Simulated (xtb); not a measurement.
## Run report: AlF6 (charge −3), calculation of the molecule and its ions

- system: AlF6, charge −3
- method: GFN1-xTB (xtb 6.7.1)

The geometry comes from this level: GFN2-xTB.

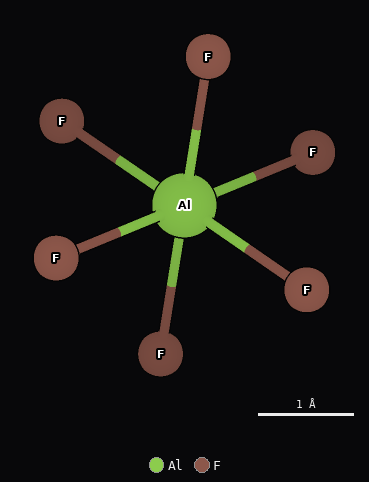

Figure 1. The input geometry (ball-and-stick view, seen at a tilt). Sticks mark near contacts. Bond lengths as drawn: Al–F 1.88 Å.

## Input file (in.coord)
```
$coord angs
     0.0003500     0.0000100     0.0004100  Al
    -0.0216000    -0.0118600     1.8842300  F
     0.0190200     0.0100200    -1.8844000  F
     1.8839500     0.0066200     0.0210800  F
    -1.8837500    -0.0053600    -0.0191400  F
    -0.0053300     1.8829900     0.0093200  F
     0.0073600    -1.8824200    -0.0115000  F
$end
```

Machine: 1 thread of Intel Xeon (Granite Rapids), 176 GiB of memory available, shared host.

Launched with:
```bash
xtb in.coord --vipea --gfn 2 -c -3 --uhf 0 --parallel 1 | tee xtb.out
```

## Log
```
* xtb version 6.7.1
   ID    Z sym.   atoms
    1   13 Al     1
    2    9 F      2-7

           -------------------------------------------------
          |                Calculation Setup                |
           -------------------------------------------------

          program call               : xtb in.coord --vipea --gfn 2 -c -3 --uhf 0 --parallel 1
          coordinate file            : in.coord
          omp threads                :                     1

           -------------------------------------------------
          |                 G F N 1 - x T B                 |
           -------------------------------------------------

      * Hamiltonian:
        H0-scaling (s, p, d)           1.850000    2.250000    2.000000
        zeta-weighting                 0.000000
      * Dispersion:
        s8                             2.400000
        a1                             0.630000
        a2                             5.000000
        s9                             0.000000
      * Repulsion:
        kExp                           1.500000
        rExp                           1.000000
      * Coulomb:
        alpha                          2.000000
        third order                    atomic
        anisotropic                    false
      * Halogen bond correction:
        rad-scale                      1.300000
        damping                        0.440000

          ...................................................
          :                      SETUP                      :
          :.................................................:
          :  # basis functions                  34          :
          :  # atomic orbitals                  33          :
          :  # shells                           15          :
          :  # electrons                        48          :
          :  # halogen bonds                     0          :
          :  max. iterations                   250          :
          :  Hamiltonian                  GFN1-xTB          :
          :  restarted?                      false          :
          :  GBSA solvation                  false          :
          :  PC potential                    false          :
          :  electronic temp.          300.0000000     K    :
          :  accuracy                    1.0000000          :
          :  -> integral cutoff          0.2500000E+02      :
          :  -> integral neglect         0.1000000E-07      :
          :  -> SCF convergence          0.1000000E-05 Eh   :
          :  -> wf. convergence          0.2000000E-04 e    :
          :  Broyden damping             0.4000000          :
          :  net charge                         -3          :
          :  unpaired electrons                  0          :
          ...................................................

 iter      E             dE          RMSdq      gap      omega  full diag
   1    -32.6872066 -0.326872E+02  0.641E+00    4.90       0.0  T
   2    -32.7003939 -0.131874E-01  0.397E+00    5.49       1.0  T
   3    -32.7003903  0.364453E-05  0.442E-01    5.44       1.0  T
   4    -32.7004116 -0.213291E-04  0.581E-03    5.46       6.5  T
   5    -32.7004118 -0.203038E-06  0.575E-04    5.46      65.8  T
   6    -32.7004118 -0.647162E-09  0.334E-04    5.46     113.3  T
   7    -32.7004118 -0.678043E-09  0.531E-05    5.46     711.6  T
   8    -32.7004118 -0.166693E-10  0.394E-07    5.46   95845.1  T

   *** convergence criteria satisfied after 8 iterations ***

         #    Occupation            Energy/Eh            Energy/eV
      -------------------------------------------------------------
         1        2.0000           -0.1553374              -4.2269
       ...           ...                  ...                  ...
        18        2.0000            0.1516677               4.1271
        19        2.0000            0.1517256               4.1287
        20        2.0000            0.1517517               4.1294
        21        2.0000            0.1517655               4.1297
        22        2.0000            0.1519075               4.1336
        23        2.0000            0.1519227               4.1340
        24        2.0000            0.1519431               4.1346 (HOMO)
        25                          0.3526498               9.5961 (LUMO)
        26                          0.6881501              18.7255
        27                          0.6882052              18.7270
        28                          0.6882298              18.7277
        29                          0.8810355              23.9742
       ...                                ...                  ...
        33                          1.0760170              29.2799
      -------------------------------------------------------------
                  HL-Gap            0.2007067 Eh            5.4615 eV
             Fermi-level            0.2522965 Eh            6.8653 eV

 SCC (total)                   0 d,  0 h,  0 min,  0.005 sec
 SCC setup                      ...        0 min,  0.000 sec (  1.093%)
 Dispersion                     ...        0 min,  0.000 sec (  0.416%)
 classical contributions        ...        0 min,  0.000 sec (  0.194%)
 integral evaluation            ...        0 min,  0.001 sec ( 26.619%)
 iterations                     ...        0 min,  0.001 sec ( 26.509%)
 molecular gradient             ...        0 min,  0.002 sec ( 43.482%)
 printout                       ...        0 min,  0.000 sec (  1.572%)

         :::::::::::::::::::::::::::::::::::::::::::::::::::::
         ::                     SUMMARY                     ::
         :::::::::::::::::::::::::::::::::::::::::::::::::::::
         :: total energy             -32.695200952423 Eh    ::
         :: gradient norm              0.036819712324 Eh/a0 ::
         :: HOMO-LUMO gap              5.461506637554 eV    ::
         ::.................................................::
         :: SCC energy               -32.700411813265 Eh    ::
         :: -> electrostatic           1.221805450824 Eh    ::
         :: repulsion energy           0.006720148218 Eh    ::
         :: dispersion energy         -0.001509287376 Eh    ::
         :: halogen bond corr.         0.000000000000 Eh    ::
         :: add. restraining           0.000000000000 Eh    ::
         :: total charge              -3.000000000000 e     ::
         :::::::::::::::::::::::::::::::::::::::::::::::::::::

           -------------------------------------------------
          |        vertical delta SCC IP calculation        |
           -------------------------------------------------

 iter      E             dE          RMSdq      gap      omega  full diag
   1    -32.7333668 -0.327334E+02  0.154E+00    5.46       0.0  T
   2    -32.7308103  0.255652E-02  0.100E+00    5.64       1.0  T
   3    -32.6518952  0.789151E-01  0.247E+00    5.30       1.0  T
   4    -32.6613817 -0.948642E-02  0.222E+00    5.52       1.0  T
   5    -32.6875189 -0.261373E-01  0.178E+00    5.57       1.0  T
   6    -32.7183576 -0.308387E-01  0.106E+00    5.62       1.0  T
   7    -32.6647699  0.535878E-01  0.215E+00    5.50       1.0  T
   8    -32.6744275 -0.965762E-02  0.199E+00    5.52       1.0  T
   9    -32.7210333 -0.466058E-01  0.957E-01    5.62       1.0  T
  10    -32.7264243 -0.539104E-02  0.756E-01    5.63       1.0  T
  11    -32.7239644  0.245999E-02  0.857E-01    5.63       1.0  T
  12    -32.7338631 -0.989878E-02  0.298E-01    5.65       1.0  T
  13    -32.7348814 -0.101830E-02  0.125E-01    5.65       1.0  T
  14    -32.7350952 -0.213759E-03  0.367E-02    5.66       1.0  T
  15    -32.7351112 -0.160275E-04  0.105E-02    5.66       3.6  T
  16    -32.7351122 -0.985776E-06  0.699E-03    5.66       5.4  T
  17    -32.7351128 -0.622992E-06  0.209E-03    5.66      18.1  T
  18    -32.7351129 -0.543957E-07  0.941E-04    5.66      40.1  T
  19    -32.7351129 -0.121010E-07  0.193E-04    5.66     196.3  T
  20    -32.7351129 -0.186404E-09  0.140E-04    5.66     270.1  T
     SCC iter.                  ...        0 min,  0.002 sec
     gradient                   ...        0 min,  0.002 sec
------------------------------------------------------------------------
empirical IP shift (eV):    4.8455
delta SCC IP (eV):   -5.7898
------------------------------------------------------------------------
           -------------------------------------------------
          |        vertical delta SCC EA calculation        |
           -------------------------------------------------

 iter      E             dE          RMSdq      gap      omega  full diag
   1    -32.2263808 -0.322264E+02  0.328E+00    9.20       0.0  T
   2    -32.2260190  0.361863E-03  0.197E+00    9.28       1.0  T
   3    -32.2264979 -0.478964E-03  0.217E-01    9.21       1.0  T
   4    -32.2264977  0.225678E-06  0.149E-01    9.21       1.0  T
   5    -32.2264982 -0.523339E-06  0.881E-03    9.21       4.3  T
   6    -32.2264982 -0.410623E-09  0.429E-03    9.21       8.8  T
   7    -32.2264982 -0.101167E-09  0.231E-04    9.21     163.6  T
   8    -32.2264982 -0.131450E-11  0.951E-05    9.21     397.6  T
   9    -32.2264982 -0.355271E-13  0.528E-05    9.21     716.2  T
     SCC iter.                  ...        0 min,  0.001 sec
     gradient                   ...        0 min,  0.002 sec
------------------------------------------------------------------------
empirical EA shift (eV):    4.8455
delta SCC EA (eV):  -17.7413
------------------------------------------------------------------------
           -------------------------------------------------
          |                Property Printout                |
           -------------------------------------------------

    * Orbital Energies and Occupations

         #    Occupation            Energy/Eh            Energy/eV
      -------------------------------------------------------------
         1        2.0000            0.0761107               2.0711
       ...           ...                  ...                  ...
        13        2.0000            0.3542726               9.6402
        14        2.0000            0.3735349              10.1644
        15        2.0000            0.3735449              10.1647
        16        2.0000            0.3735491              10.1648
        17        2.0000            0.3779133              10.2835
        18        2.0000            0.3779493              10.2845
        19        2.0000            0.3780008              10.2859
        20        2.0000            0.3780047              10.2860
        21        2.0000            0.3780133              10.2863
        22        2.0000            0.3781649              10.2904
        23        2.0000            0.3781840              10.2909
        24        2.0000            0.3781872              10.2910
        25        1.0000            0.5881111              16.0033 (HOMO)
        26                          0.9266518              25.2155 (LUMO)
        27                          0.9267094              25.2170
        28                          0.9267350              25.2177
        29                          1.1197236              30.4692
        30                          1.1197925              30.4711
        31                          1.3157925              35.8045
        32                          1.3162095              35.8159
        33                          1.3171695              35.8420
      -------------------------------------------------------------
                  HL-Gap            0.3385407 Eh            9.2122 eV
             Fermi-level            0.6202653 Eh           16.8783 eV

  Mulliken/CM5 charges         n(s)   n(p)   n(d)
     1Al   -0.13124 -0.18348   1.301  1.057  0.773
     2F    -0.64494 -0.63624   1.841  5.804  0.000
     3F    -0.64521 -0.63653   1.841  5.804  0.000
     4F    -0.64483 -0.63613   1.841  5.804  0.000
     5F    -0.64494 -0.63625   1.841  5.804  0.000
     6F    -0.64451 -0.63579   1.841  5.804  0.000
     7F    -0.64431 -0.63558   1.840  5.804  0.000

Wiberg/Mayer (AO) data.
largest (>0.10) Wiberg bond orders for each atom

 ---------------------------------------------------------------------------
     #   Z sym  total        # sym  WBO       # sym  WBO       # sym  WBO
 ---------------------------------------------------------------------------
     1  13 Al   3.589 --     7 F    0.599     6 F    0.599     4 F    0.598
                             2 F    0.598     5 F    0.598     3 F    0.597
     2   9 F    0.656 --     1 Al   0.598
     3   9 F    0.655 --     1 Al   0.597
     4   9 F    0.656 --     1 Al   0.598
     5   9 F    0.656 --     1 Al   0.598
     6   9 F    0.656 --     1 Al   0.599
     7   9 F    0.657 --     1 Al   0.599
 ---------------------------------------------------------------------------

Topologies differ in total number of bonds
Writing topology from bond orders to xtbtopo.mol

 dipole moment from electron density (au)
     X       Y       Z
   0.0014  -0.0008   0.0023  total (Debye):    0.007

           -------------------------------------------------
          | TOTAL ENERGY              -32.221287381610 Eh   |
          | GRADIENT NORM               0.210496688365 Eh/α |
          | HOMO-LUMO GAP               9.212162068984 eV   |
           -------------------------------------------------

------------------------------------------------------------------------
------------------------------------------------------------------------
 total:
 *  cpu-time:     0 d,  0 h,  0 min,  0.018 sec
 * ratio c/w:     1.000 speedup
 SCF:
 *  cpu-time:     0 d,  0 h,  0 min,  0.014 sec
 * ratio c/w:     0.999 speedup
```

## Key numbers

```csv
quantity,value
outcome,converged
electrons treated,48
total energy,−32.695201 hartree
dispersion energy,−0.001509 hartree
basis functions,34
peak memory,0.071 GiB
```
